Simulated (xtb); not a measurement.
Energy and gradient calculation, with input and output: C₄H₁₃NSi

- system: C₄H₁₃NSi, SMILES C[SiH2]CCCN
- method: GFN1-xTB (xtb 6.7.1)

The geometry was optimised with GFN1-xTB.

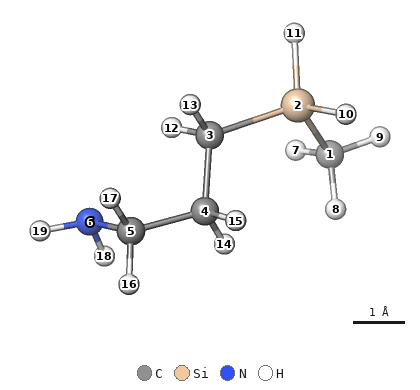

Fig. 1: The structure as given in the input (ball-and-stick view, seen at a tilt; atoms are numbered from 1 in the order of the input).

The input (struc.xyz)
```
19

C      1.122010    -2.237537    -1.274420
Si     1.930844    -0.644811    -0.627949
C      0.630954     0.659273    -0.138015
C     -0.344918     0.232028     0.987160
C     -1.416703     1.299296     1.210863
N     -2.192224     1.479613    -0.015607
H      0.475157    -2.065424    -2.143916
H      0.491678    -2.735110    -0.526996
H      1.856222    -2.987942    -1.591541
H      2.759679    -0.968996     0.523604
H      2.784221    -0.084097    -1.663668
H      0.008819     0.950920    -1.001083
H      1.109004     1.599509     0.180867
H     -0.835277    -0.712406     0.725845
H      0.201276     0.073469     1.922794
H     -2.065545     1.003732     2.051249
H     -0.943789     2.255536     1.458301
H     -2.728723     0.637114    -0.193298
H     -2.842707     2.245833     0.115792
```

File xcontrol
```
$chrg 0
$spin 0
$end
```

Command:
```bash
xtb struc.xyz --acc 0.01 --input xcontrol --grad --gfn 1 > xtb.out 2> xtb.err
```

Log
```
* xtb version 6.7.1
   ID    Z sym.   atoms
    1    6 C      1, 3-5
    2   14 Si     2
    3    7 N      6
    4    1 H      7-19

           -------------------------------------------------
          |                Calculation Setup                |
           -------------------------------------------------

          program call               : xtb struc.xyz --acc 0.01 --input xcontrol --grad --gfn 1
          coordinate file            : struc.xyz
          omp threads                :                     1

           -------------------------------------------------
          |                 G F N 1 - x T B                 |
           -------------------------------------------------

      * Hamiltonian:
        H0-scaling (s, p, d)           1.850000    2.250000    2.000000
        zeta-weighting                 0.000000
      * Dispersion:
        s8                             2.400000
        a1                             0.630000
        a2                             5.000000
        s9                             0.000000
      * Repulsion:
        kExp                           1.500000
        rExp                           1.000000
      * Coulomb:
        alpha                          2.000000
        third order                    atomic
        anisotropic                    false
      * Halogen bond correction:
        rad-scale                      1.300000
        damping                        0.440000

          ...................................................
          :                      SETUP                      :
          :.................................................:
          :  # basis functions                  56          :
          :  # atomic orbitals                  55          :
          :  # shells                           39          :
          :  # electrons                        38          :
          :  # halogen bonds                     0          :
          :  max. iterations                   250          :
          :  Hamiltonian                  GFN1-xTB          :
          :  restarted?                      false          :
          :  GBSA solvation                  false          :
          :  PC potential                    false          :
          :  electronic temp.          300.0000000     K    :
          :  accuracy                    0.0100000          :
          :  -> integral cutoff          0.4500000E+02      :
          :  -> integral neglect         0.1000000E-09      :
          :  -> SCF convergence          0.1000000E-07 Eh   :
          :  -> wf. convergence          0.2000000E-06 e    :
          :  Broyden damping             0.4000000          :
          :  net charge                          0          :
          :  unpaired electrons                  0          :
          ...................................................

 iter      E             dE          RMSdq      gap      omega  full diag
   1    -20.7455642 -0.207456E+02  0.727E+00    5.15       0.0  T
   2    -20.7718187 -0.262546E-01  0.442E+00    5.81       1.0  T
   3    -20.7722668 -0.448106E-03  0.410E-01    6.21       1.0  T
   4    -20.7735605 -0.129363E-02  0.579E-02    6.19       1.0  T
   5    -20.7736147 -0.542617E-04  0.126E-02    6.14       1.8  T
   6    -20.7736157 -0.994222E-06  0.335E-03    6.13       6.9  T
   7    -20.7736158 -0.779006E-07  0.747E-04    6.13      30.7  T
   8    -20.7736158 -0.409744E-08  0.146E-04    6.13     157.7  T
   9    -20.7736158 -0.120171E-09  0.226E-05    6.13    1016.0  T
  10    -20.7736158 -0.182254E-11  0.499E-06    6.13    4593.1  T
  11    -20.7736158 -0.568434E-13  0.114E-06    6.13   20065.0  T
  12    -20.7736158 -0.177636E-13  0.172E-07    6.13  100000.0  T

   *** convergence criteria satisfied after 12 iterations ***

         #    Occupation            Energy/Eh            Energy/eV
      -------------------------------------------------------------
         1        2.0000           -0.7456169             -20.2893
       ...           ...                  ...                  ...
        13        2.0000           -0.4912235             -13.3669
        14        2.0000           -0.4761075             -12.9555
        15        2.0000           -0.4684515             -12.7472
        16        2.0000           -0.4573817             -12.4460
        17        2.0000           -0.4437446             -12.0749
        18        2.0000           -0.4282338             -11.6528
        19        2.0000           -0.4014443             -10.9239 (HOMO)
        20                         -0.1762338              -4.7956 (LUMO)
        21                         -0.1714912              -4.6665
        22                         -0.1480895              -4.0297
        23                         -0.1107617              -3.0140
        24                         -0.1074406              -2.9236
       ...                                ...                  ...
        55                          1.4832674              40.3618
      -------------------------------------------------------------
                  HL-Gap            0.2252105 Eh            6.1283 eV
             Fermi-level           -0.2888391 Eh           -7.8597 eV

 SCC (total)                   0 d,  0 h,  0 min,  0.063 sec
 SCC setup                      ...        0 min,  0.000 sec (  0.540%)
 Dispersion                     ...        0 min,  0.000 sec (  0.313%)
 classical contributions        ...        0 min,  0.000 sec (  0.110%)
 integral evaluation            ...        0 min,  0.014 sec ( 22.978%)
 iterations                     ...        0 min,  0.015 sec ( 24.625%)
 molecular gradient             ...        0 min,  0.032 sec ( 50.498%)
 printout                       ...        0 min,  0.001 sec (  0.870%)

         :::::::::::::::::::::::::::::::::::::::::::::::::::::
         ::                     SUMMARY                     ::
         :::::::::::::::::::::::::::::::::::::::::::::::::::::
         :: total energy             -20.530653468068 Eh    ::
         :: gradient norm              0.000023995570 Eh/a0 ::
         :: HOMO-LUMO gap              6.128289592294 eV    ::
         ::.................................................::
         :: SCC energy               -20.773615799316 Eh    ::
         :: -> electrostatic           0.021241770987 Eh    ::
         :: repulsion energy           0.250130303474 Eh    ::
         :: dispersion energy         -0.007167972227 Eh    ::
         :: halogen bond corr.         0.000000000000 Eh    ::
         :: add. restraining           0.000000000000 Eh    ::
         :: total charge               0.000000000000 e     ::
         :::::::::::::::::::::::::::::::::::::::::::::::::::::

           -------------------------------------------------
          |                Property Printout                |
           -------------------------------------------------

    * Orbital Energies and Occupations

         #    Occupation            Energy/Eh            Energy/eV
      -------------------------------------------------------------
         1        2.0000           -0.7456169             -20.2893
       ...           ...                  ...                  ...
         7        2.0000           -0.5600603             -15.2400
         8        2.0000           -0.5407577             -14.7148
         9        2.0000           -0.5314102             -14.4604
        10        2.0000           -0.5113449             -13.9144
        11        2.0000           -0.5089510             -13.8493
        12        2.0000           -0.5027699             -13.6811
        13        2.0000           -0.4912235             -13.3669
        14        2.0000           -0.4761075             -12.9555
        15        2.0000           -0.4684515             -12.7472
        16        2.0000           -0.4573817             -12.4460
        17        2.0000           -0.4437446             -12.0749
        18        2.0000           -0.4282338             -11.6528
        19        2.0000           -0.4014443             -10.9239 (HOMO)
        20                         -0.1762338              -4.7956 (LUMO)
        21                         -0.1714912              -4.6665
        22                         -0.1480895              -4.0297
        23                         -0.1107617              -3.0140
        24                         -0.1074406              -2.9236
        25                         -0.1056796              -2.8757
        26                         -0.1024782              -2.7886
        27                         -0.0876591              -2.3853
        28                         -0.0717491              -1.9524
        29                         -0.0690280              -1.8783
        30                         -0.0599034              -1.6301
       ...                                ...                  ...
        55                          1.4832674              40.3618
      -------------------------------------------------------------
                  HL-Gap            0.2252105 Eh            6.1283 eV
             Fermi-level           -0.2888391 Eh           -7.8597 eV

  Mulliken/CM5 charges         n(s)   n(p)   n(d)
     1C    -0.19425 -0.30361   1.011  3.183  0.000
     2Si    0.21844 -0.05500   1.287  1.899  0.596
     3C    -0.14645 -0.21395   1.035  3.111  0.000
     4C    -0.03302 -0.13496   1.029  3.004  0.000
     5C     0.09154  0.03535   1.007  2.901  0.000
     6N    -0.49041 -0.94912   1.460  4.030  0.000
     7H     0.05254  0.10557   0.947  0.000  0.000
     8H     0.05103  0.10414   0.949  0.000  0.000
     9H     0.05235  0.10530   0.948  0.000  0.000
    10H    -0.07278  0.01454   1.073  0.000  0.000
    11H    -0.07144  0.01595   1.071  0.000  0.000
    12H     0.05251  0.11446   0.947  0.000  0.000
    13H     0.04293  0.10031   0.957  0.000  0.000
    14H     0.02203  0.08052   0.978  0.000  0.000
    15H     0.02070  0.07634   0.979  0.000  0.000
    16H     0.00522  0.06671   0.995  0.000  0.000
    17H     0.01716  0.08148   0.983  0.000  0.000
    18H     0.18979  0.37706   0.810  0.000  0.000
    19H     0.19211  0.37892   0.808  0.000  0.000

Wiberg/Mayer (AO) data.
largest (>0.10) Wiberg bond orders for each atom

 ---------------------------------------------------------------------------
     #   Z sym  total        # sym  WBO       # sym  WBO       # sym  WBO
 ---------------------------------------------------------------------------
     1   6 C    3.951 --     2 Si   1.073     9 H    0.940     8 H    0.938
                             7 H    0.937
     2  14 Si   4.313 --     1 C    1.073     3 C    1.044    10 H    0.933
                            11 H    0.933
     3   6 C    3.959 --     2 Si   1.044     4 C    0.972    13 H    0.935
                            12 H    0.927
     4   6 C    3.997 --     5 C    1.004    15 H    0.977    14 H    0.976
                             3 C    0.972
     5   6 C    3.979 --     4 C    1.004     6 N    0.994    17 H    0.982
                            16 H    0.975
     6   7 N    2.965 --     5 C    0.994    18 H    0.960    19 H    0.956
     7   1 H    0.998 --     1 C    0.937
     8   1 H    0.999 --     1 C    0.938
     9   1 H    0.998 --     1 C    0.940
    10   1 H    0.990 --     2 Si   0.933
    11   1 H    0.991 --     2 Si   0.933
    12   1 H    1.012 --     3 C    0.927
    13   1 H    1.001 --     3 C    0.935
    14   1 H    1.006 --     4 C    0.976
    15   1 H    1.006 --     4 C    0.977
    16   1 H    1.006 --     5 C    0.975
    17   1 H    1.013 --     5 C    0.982
    18   1 H    0.973 --     6 N    0.960
    19   1 H    0.973 --     6 N    0.956
 ---------------------------------------------------------------------------

Topologies differ in total number of bonds
Writing topology from bond orders to xtbtopo.mol

 dipole moment from electron density (au)
     X       Y       Z
  -0.9880  -0.1841   0.4294  total (Debye):    2.778

           -------------------------------------------------
          | TOTAL ENERGY              -20.530653468068 Eh   |
          | GRADIENT NORM               0.000023995570 Eh/α |
          | HOMO-LUMO GAP               6.128289592294 eV   |
           -------------------------------------------------

------------------------------------------------------------------------
------------------------------------------------------------------------
 total:
 *  cpu-time:     0 d,  0 h,  0 min,  0.089 sec
 * ratio c/w:     0.994 speedup
 SCF:
 *  cpu-time:     0 d,  0 h,  0 min,  0.063 sec
 * ratio c/w:     0.994 speedup
```

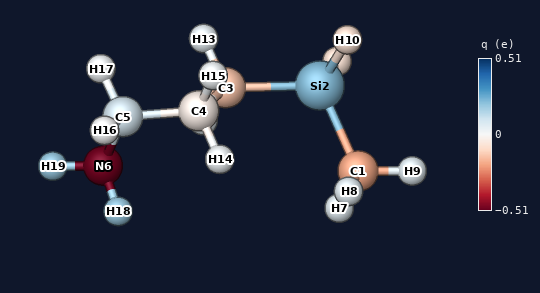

Fig. 2: Mulliken charges, as the colour of each atom (ball-and-stick view, seen at a tilt; atoms are numbered from 1 in the order of the input). By element: C −0.19 to +0.09, Si +0.22, N −0.49 and H −0.07 to +0.19 e.

Key numbers

```tsv
quantity	value
outcome	converged
electrons treated	38
total energy	−20.530653 hartree
dispersion energy	−0.007168 hartree
basis functions	56
largest force	0.001 eV/Å
HOMO	−10.92 eV
LUMO	−4.80 eV
dipole moment	2.78 D
hardware	1 thread of Intel Xeon @ 2.50GHz (Skylake/Cascade Lake), 189 GiB of memory available, shared host
peak memory	0.07 GiB
```

Settings chosen away from the usual ones: method = gfn1-xtb; task = gradient; x = {"accuracy": 0.01}; geo = {"prev": "A"}.
